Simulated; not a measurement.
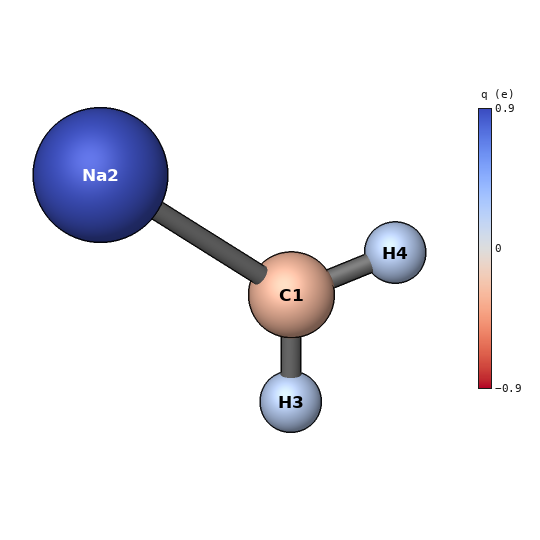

Atoms are coloured by their Mulliken charges. The species has charge +1 and is a spin singlet. Computed geometry: PBE0-D4/def2-TZVP optimisation. No frequency run is at hand to confirm it as a minimum. Properties computed with RKS PBE0-D4/def2-TZVP.

Give the Mulliken charges atom by atom.

```csv
atom,value (e)
C1,−0.29
Na2,0.87
H3,0.21
H4,0.21
```

Mulliken values depend strongly on the basis set and can even reverse the polarity of a bond.

Timing: the PBE0-D4/def2-TZVP run behind this (4 atoms in its input) took 3.5 s of wall time on 2 threads of Arm Neoverse V2. The host was shared with other jobs. The program was a development build.
